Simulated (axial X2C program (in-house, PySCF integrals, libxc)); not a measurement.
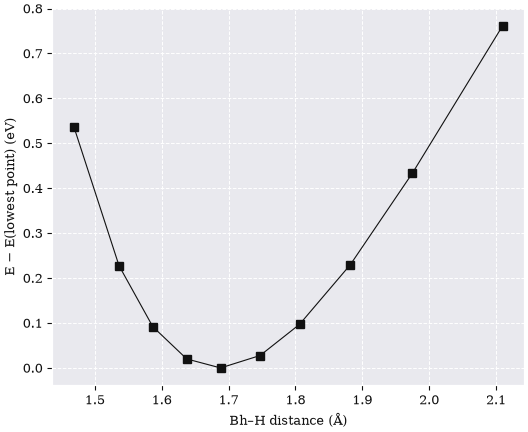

Energy at 10 bond lengths, for one set of occupations held fixed; the line joins the points. A polynomial of degree 6 through 9 points gives rₑ = 1.685 Å, ωₑ = 2086 cm⁻¹, ωₑxₑ = 41 cm⁻¹ and Bₑ = 5.910 cm⁻¹. The minimum lies 2.04 eV below Bh + H, each computed as one determinant at the same level.

# Relativistic diatomic calculation for BhH

- system: BhH, single determinant with Ω = 2.
- method: PBE0, two-component X2C with atomic mean-field Coulomb and Gaunt terms, Bh dyall-cv3z, H dyall-v3z (cores contracted) (axial X2C program (in-house, PySCF integrals, libxc))

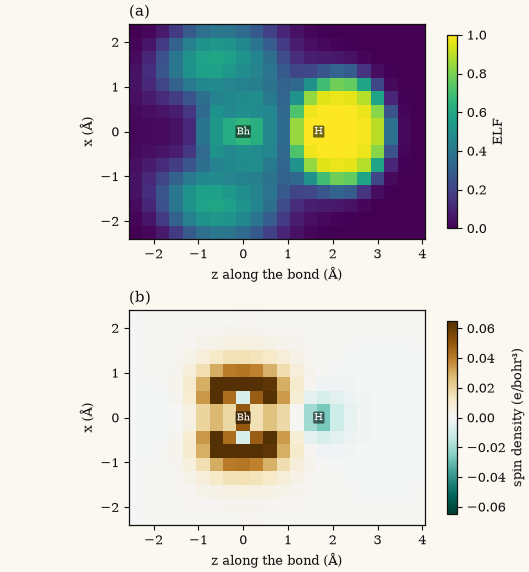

(a) electron localisation function; (b) spin density, in a plane that holds the axis, at 1.69 Å, on points 0.3 Å apart (one half computed, the other mirrored); the structure near the nuclei is finer than these points.

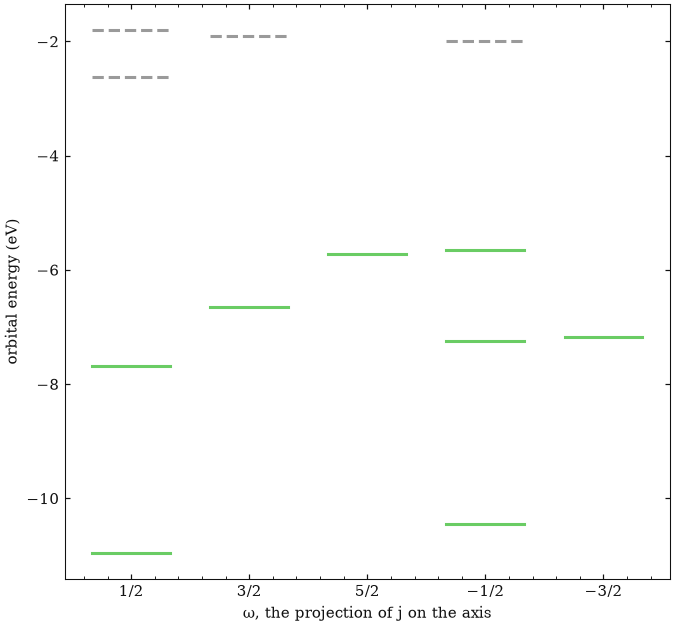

Orbital energies near the frontier at 1.69 Å, filled (solid) and empty (dashed). The highest filled spinor (−1/2; 49 % Bh s, 29 % Bh d) lies at −5.65 eV, the lowest empty one (1/2; 46 % Bh p, 39 % Bh d) at −2.63 eV.

These pictures come from the run below.

## Input file
```
{"zs": [107, 1], "q": 0, "bas": ["dyall-cv3z", "dyall-v3z"], "levels": ["PBE0", "HF", "B3LYP"], "cc": true, "r0": 1.73, "thr": -1.0, "nmax": 90, "npts": 10, "nst": 2, "ntry": 6}
```

The line is the task of a batch: nuclear charges, charge, bases, the levels to run, a first guess of the distance and further settings. This report covers PBE0 with spin-orbit coupling. The log is that of the reference distance 1.688 Å.

Launched within a batch (the task file carries these settings):
```bash
python <driver script> task.json out
```

## Log
```
two-component X2C + atomic mean field  PBE0
basis functions 238  fitting functions 1036  grid points 5066
iter        total energy     max residual
   1     -41709.583267277     1.40e+01
   2     -41710.976630936     1.03e+01
   3     -41711.746791146     6.17e-01
   4     -41711.820835422     1.13e+00
   5     -41711.889093031     1.46e-01
   6     -41711.892315031     1.27e-01
   7     -41711.893890576     3.08e-02
   8     -41711.894145164     3.51e-02
   9     -41711.894331807     1.46e-02
  10     -41711.894362726     1.58e-02
  11     -41711.894373843     2.58e-03
  12     -41711.894376147     1.04e-03
  13     -41711.894377030     6.04e-04
  14     -41711.894377324     5.80e-04
  15     -41711.894377426     2.76e-04
  16     -41711.894377479     1.29e-04
  17     -41711.894377494     1.57e-04
  18     -41711.894377502     1.37e-04
  19     -41711.894377506     1.01e-04
  20     -41711.894377507     2.41e-05
  21     -41711.894377507     1.02e-05
converged
one-electron -56237.10127796  Coulomb 15200.43447588  exact exchange -160.72202058  xc functional -495.29811977  nuclear repulsion 33.54381610  atomic mean-field constant -52.75125118
```

## The points of the curve

| R (Å) | E (hartree) | dipole (D; origin at the first atom, positive when the second is positive) | highest filled (eV) | lowest empty (eV) |
| --- | --- | --- | --- | --- |
| 1.469 | −41711.874655 | −0.51 | −5.54 | −2.30 |
| 1.536 | −41711.886013 | −0.53 | −5.59 | −2.40 |
| 1.587 | −41711.891009 | −0.55 | −5.62 | −2.48 |
| 1.637 | −41711.893643 | −0.58 | −5.63 | −2.55 |
| 1.688 | −41711.894378 | −0.60 | −5.65 | −2.63 |
| 1.747 | −41711.893361 | −0.64 | −5.67 | −2.72 |
| 1.806 | −41711.890807 | −0.68 | −5.70 | −2.80 |
| 1.882 | −41711.885928 | −0.74 | −5.73 | −2.91 |
| 1.975 | −41711.878437 | −0.81 | −5.79 | −3.03 |
| 2.110 | −41711.866376 | −0.90 | −5.89 | −3.16 |

## Summary

- outcome: converged
- bond length rₑ: 1.685 Å
- ωₑ: 2086 cm⁻¹
- energy at the minimum: −41711.89438 hartree
- depth below the fragments: 2.04 eV
- hardware: 1 thread of AMD EPYC (Zen 5), 64 GiB of memory available, shared host
- wall time: 16 s
- peak memory: 0.61 GiB
